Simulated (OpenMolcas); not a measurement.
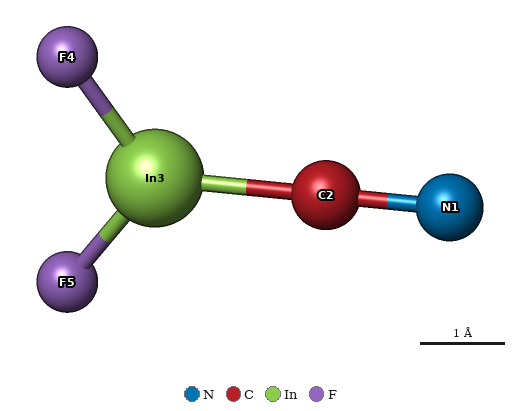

The structure (ball-and-stick view, seen at a tilt; atoms are numbered from 1 in the order of the input). Sticks mark near contacts. Bond lengths as drawn: C–In 2.07 Å, C–N 1.50 Å and F–In 1.92 Å.

**Single-point calculation of CF2InN (part 1 of 3)**

CF2InN, computed with HF/STO-3G, RHF (OpenMolcas 26.06).

A bond length was changed on purpose from its optimised value.

## Input
```
&GATEWAY
 BasLib=$CurrDir
 Coord=geom.xyz
 Basis=STO-3G
 Group=NoSym

&SEWARD

&SCF
 Thresholds=1e-10 1e-07 1e-07 1e-05
 PrOrbitals=1
```

## File geom.xyz
```
5

N      1.469914    -1.802751     1.802881
C      0.724900    -0.890300     0.878600
In    -0.306000     0.372300    -0.400300
F     -1.872100    -0.154800    -1.375500
F      0.205100     2.191400    -0.733700
```

Run on 1 thread of AMD EPYC (Zen 3), 176 GiB of memory available, shared host.

Command:
```bash
export MOLCAS_MEM=1860
pymolcas run.input > run.log
```

## What the program printed
```
--- Start Module: gateway ---

                                              &GATEWAY

                       available to each process: 1.9 GB of memory, 1 thread

 Basis Set     1 Label: N.STO-3G
 Basis set is read from library:.
 basistype.tbl is not found

 Basis Set     2 Label: C.STO-3G
 Basis set is read from library:.
 basistype.tbl is not found

 Basis Set     3 Label: IN.STO-3G
 Basis set is read from library:.
 basistype.tbl is not found

 Basis Set     4 Label: F.STO-3G
 Basis set is read from library:.
 basistype.tbl is not found

++    Symmetry information:
      ---------------------

                    Character Table for C1

                             E
                    a        1  x, y, xy, Rz, z, xz, Ry, yz, Rx, I
--

++    Basis set information:
      ----------------------

      Basis set label: N.STO-3G.........

      Electronic valence basis set:
      ------------------
      Associated Effective Charge   7.000000 au
      Associated Actual Charge      7.000000 au
      Nuclear Model: Point charge

      Shell  nPrim  nBasis  Cartesian Spherical Contaminant
         s       6       2        X
         p       3       1        X

      Basis set label: C.STO-3G.........

      Electronic valence basis set:
      ------------------
      Associated Effective Charge   6.000000 au
      Associated Actual Charge      6.000000 au
      Nuclear Model: Point charge

      Shell  nPrim  nBasis  Cartesian Spherical Contaminant
         s       6       2        X
         p       3       1        X

      Basis set label: IN.STO-3G.........

      Electronic valence basis set:
      ------------------
      Associated Effective Charge  49.000000 au
      Associated Actual Charge     49.000000 au
      Nuclear Model: Point charge

      Shell  nPrim  nBasis  Cartesian Spherical Contaminant
         s      15       5        X
         p      12       4        X
         d       6       2                 X

      Basis set label: F.STO-3G.........

      Electronic valence basis set:
      ------------------
      Associated Effective Charge   9.000000 au
      Associated Actual Charge      9.000000 au
      Nuclear Model: Point charge

      Shell  nPrim  nBasis  Cartesian Spherical Contaminant
         s       6       2        X
         p       3       1        X
--

++    Molecular structure info:
      -------------------------

                    ************************************************
                    **** Cartesian Coordinates / bohr, angstrom ****
                    ************************************************

     Center  Label                x              y              z                     x              y              z
        1      N1               2.777735      -3.406706       3.406951              1.469914      -1.802751       1.802881
        2      C2               1.369862      -1.682423       1.660313              0.724900      -0.890300       0.878600
        3      IN3             -0.578256       0.703545      -0.756457             -0.306000       0.372300      -0.400300
        4      F4              -3.537756      -0.292530      -2.599318             -1.872100      -0.154800      -1.375500
        5      F5               0.387583       4.141146      -1.386492              0.205100       2.191400      -0.733700

                    ***************************************
                    *    InterNuclear Distances / bohr    *
                    ***************************************

               1 N1            2 C2            3 IN3           4 F4            5 F5
    1 N1       0.000000
    2 C2       2.829487        0.000000
    3 IN3      6.744687        3.915200        0.000000
    4 F4       9.255204        6.645373        3.625871        0.000000
    5 F5       9.255268        6.645438        3.625864        6.044561        0.000000

                    *******************************************
                    *    InterNuclear Distances / angstrom    *
                    *******************************************

               1 N1            2 C2            3 IN3           4 F4            5 F5
    1 N1       0.000000
    2 C2       1.497300        0.000000
    3 IN3      3.569135        2.071835        0.000000
    4 F4       4.897643        3.516580        1.918728        0.000000
    5 F5       4.897677        3.516615        1.918724        3.198644        0.000000
--

            Nuclear Potential Energy            427.30882263 au

--- Stop Module: gateway /rc=_RC_ALL_IS_WELL_ ---

--- Start Module: seward ---

                                              &SEWARD

                       available to each process: 1.9 GB of memory, 1 thread

               SEWARD will generate:
                  Multipole Moment integrals up to order  2
                  Kinetic Energy integrals
                  Nuclear Attraction integrals (point charge)
                  One-Electron Hamiltonian integrals
                  Velocity integrals
                  Orbital angular momentum around ( -0.3966   0.4811  -0.5311 )
                  Velocity quadrupole around ( -0.3966   0.4811  -0.5311 )
                  Two-Electron Repulsion integrals

                   Integrals are discarded if absolute value <: 1.00E-14
                   Integral cutoff threshold is set to       <: 1.00E-16

            Nuclear Potential Energy            427.30882263 au

      Basis set specifications :
      Symmetry species         a
      Basis functions           47

--- Stop Module: seward /rc=_RC_ALL_IS_WELL_ ---
--- Module seward spent 1 second ---

--- Start Module: scf ---

                                                &SCF

                       available to each process: 1.9 GB of memory, 1 thread

++    Input section:
      --------------

      Header of the integral files:

      Cartesian coordinates in angstrom:
      -----------------------------------------------------
      No.  Label        X            Y            Z
      -----------------------------------------------------
       1   N1         1.46991400  -1.80275100   1.80288100
       2   C2         0.72490000  -0.89030000   0.87860000
       3   IN3       -0.30600000   0.37230000  -0.40030000
       4   F4        -1.87210000  -0.15480000  -1.37550000
       5   F5         0.20510000   2.19140000  -0.73370000
      -----------------------------------------------------
      Nuclear repulsion energy =  427.30882263
--

++    Orbital specifications:
      -----------------------

      Symmetry species               1
                                     a
      Frozen orbitals                0
      Occupied orbitals             40
      Secondary orbitals             7
      Deleted orbitals               0
      Total number of orbitals      47
      Number of basis functions     47
--

      Molecular charge                           0.000

++    Optimization specifications:
      ----------------------------

      SCF Algorithm: Conventional
      Minimized density differences are used
      Number of density matrices in core                 5
      Maximum number of NDDO SCF iterations            400
      Maximum number of HF SCF iterations              400
      Threshold for SCF energy change             1.00E-10
      Threshold for density matrix                1.00E-07
      Threshold for Fock matrix                   1.00E-07
      Threshold for linear dependence             1.00E-09
      Threshold at which DIIS is turned on        1.50E-01
      Maximum depth in the DIIS procedure                5
      Maximum depth in the BFGS Hessian update          30
      Threshold at which QNR/C2DIIS is turned on  7.50E-02
      Threshold for Norm(delta) (QNR/C2DIIS)      1.00E-05
      All orbitals punched on: SCFORB
--

      Input vectors read from INPORB
      Orbital file label: *Guess orbitals

++ Convergence information
                                   SCF        iterations: Energy and convergence statistics

Iter     Tot. SCF        One-elec.       Two-elec.     Energy      Max Dij or  Max Fij      DNorm      TNorm      AccCon     Time
         Energy          Energy          Energy        Change      Delta Norm                                                in Sec.

 The total and one-electron energies are shifted by a value of      5000. a.u.

   1  -968.861317050 -4120.299104425  2724.128964745   0.00E+00    9.47E-01*   4.74E-01*    1.67E+01   5.74E+02   None         0.
   2  -968.157270425 -4138.846086225  2743.379993170   7.04E-01*   2.54E-01*   1.76E-01*    5.10E+00   5.76E+02   EDIIS        0.
   3  -969.921215885 -4125.770660190  2728.540621675  -1.76E+00*   5.63E-02*   2.04E-02*    1.67E+00   5.75E+02   EDIIS        0.
   4  -969.928784825 -4125.420879751  2728.183272296  -7.57E-03*   4.80E-02*   3.80E-03*    3.50E-01   5.75E+02   c2DIIS       0.
   5  -969.929927088 -4125.210768298  2727.972018580  -1.14E-03*   2.64E-02*   7.55E-03*    2.86E-02   5.75E+02   QNRc2DIIS    0.
   6  -969.930863881 -4124.802013187  2727.562326676  -9.37E-04*   3.39E-02*   1.03E-02*    2.12E-02   5.75E+02   QNRc2DIIS    0.
   7  -969.931530219 -4124.774328660  2727.533975811  -6.66E-04*   9.11E-03*   4.94E-03*    8.64E-03   5.75E+02   QNRc2DIIS    0.
   8  -969.931745095 -4124.815322538  2727.574754812  -2.15E-04*   4.09E-02*   3.03E-03*    1.13E-02   5.75E+02   QNRc2DIIS    0.
   9  -969.932343174 -4124.919354320  2727.678188516  -5.98E-04*   9.99E-03*   3.74E-03*    3.72E-02   5.75E+02   QNRc2DIIS    0.
  10  -969.932476183 -4124.945529944  2727.704231132  -1.33E-04*   2.43E-02*   5.61E-03*    7.34E-03   5.75E+02   QNRc2DIIS    0.
  11  -969.932803901 -4124.806061528  2727.564434997  -3.28E-04*   5.98E-02*   3.92E-03*    5.17E-03   5.75E+02   QNRc2DIIS    0.
  12  -969.933378047 -4124.639201950  2727.397001274  -5.74E-04*   8.00E-02*   3.78E-03*    1.65E-02   5.75E+02   QNRc2DIIS    0.
  13  -969.933711942 -4124.536410496  2727.293875925  -3.34E-04*   8.42E-02*   5.31E-03*    1.10E-02   5.75E+02   QNRc2DIIS    0.
  14  -969.933704376 -4124.885848480  2727.643321474   7.57E-06*   3.43E-02*   2.30E-03*    7.86E-03   5.75E+02   QNRc2DIIS    0.
  15  -969.934099900 -4124.898210550  2727.655288020  -3.96E-04*   5.39E-03*   1.79E-03*    1.52E-03   5.75E+02   QNRc2DIIS    0.
  16  -969.934144344 -4124.929476103  2727.686509129  -4.44E-05*   2.70E-02*   2.69E-03*    1.47E-03   5.75E+02   QNRc2DIIS    0.
  17  -969.934334876 -4124.943018367  2727.699860862  -1.91E-04*   3.97E-02*   2.67E-03*    4.49E-03   5.75E+02   QNRc2DIIS    0.
  18  -969.934458045 -4124.945453727  2727.702173052  -1.23E-04*   1.26E-02*   1.52E-03*    4.84E-03   5.75E+02   QNRc2DIIS    0.
  19  -969.934476966 -4124.935028843  2727.691729246  -1.89E-05*   8.81E-03*   3.29E-04*    2.22E-03   5.75E+02   QNRc2DIIS    0.
  20  -969.934487273 -4124.940233859  2727.696923955  -1.03E-05*   2.14E-03*   7.98E-05*    7.98E-04   5.75E+02   QNRc2DIIS    0.
  21  -969.934487813 -4124.941828501  2727.698518058  -5.40E-07*   1.05E-04*   2.80E-05*    3.07E-04   5.75E+02   QNRc2DIIS    0.
  22  -969.934487825 -4124.941165285  2727.697854829  -1.22E-08*   1.04E-04*   9.37E-06*    1.60E-04   5.75E+02   QNRc2DIIS    0.
  23  -969.934487828 -4124.940951155  2727.697640698  -2.18E-09*   8.16E-06    1.61E-06*    8.33E-05   5.75E+02   QNRc2DIIS    0.
  24  -969.934487828 -4124.940978718  2727.697668260  -5.28E-11    2.09E-06    4.39E-07*    9.93E-04   5.75E+02   QNRc2DIIS    0.
  25  -969.934487828 -4124.940991865  2727.697681407   0.00E+00    4.21E-07    1.15E-07*    1.15E-03   5.75E+02   QNRc2DIIS    0.
  26  -969.934487828 -4124.940991649  2727.697681192  -9.09E-13    1.39E-07    2.39E-08     2.98E-02   5.75E+02   QNRc2DIIS    0.

       Convergence after  26 Iterations
--

 *****************************************************************************************************************************
 *                                             SCF/KS-DFT Program, Final results                                             *
 *                                                       Final Results                                                       *
 *****************************************************************************************************************************

::    Total SCF energy                              -5969.9344878276
      One-electron energy                           -9124.9409916494
      Two-electron energy                            2727.6976811918
      Nuclear repulsion energy                        427.3088226300
      Kinetic energy (interpolated)                  5967.5508627381
      Virial theorem                                    1.0003994310
      Total spin, S(S+1)                                0.0000000000
      Total spin, S                                     0.0000000000
      Max non-diagonal density matrix element           0.0000002056
      Max non-diagonal Fock matrix element              0.0000000215

      All orbitals with orbital energies smaller than  E(LUMO)+0.5 are printed

++    Molecular orbitals:
      -------------------

      Title: SCF orbitals

      Molecular orbitals for symmetry species 1: a

          Orbital            1         2         3         4         5         6         7         8         9        10
          Energy         -986.9398 -146.0755 -138.0877 -138.0861 -138.0860  -27.7628  -25.7762  -25.7762  -24.7828  -24.7780
          Occ. No.          2.0000    2.0000    2.0000    2.0000    2.0000    2.0000    2.0000    2.0000    2.0000    2.0000
```

Run time: the OpenMolcas run behind this (5 atoms in its input) took 5.1 s of wall time on one thread of AMD EPYC 7R43 (Zen 3). The machine was shared, so the time is rough.
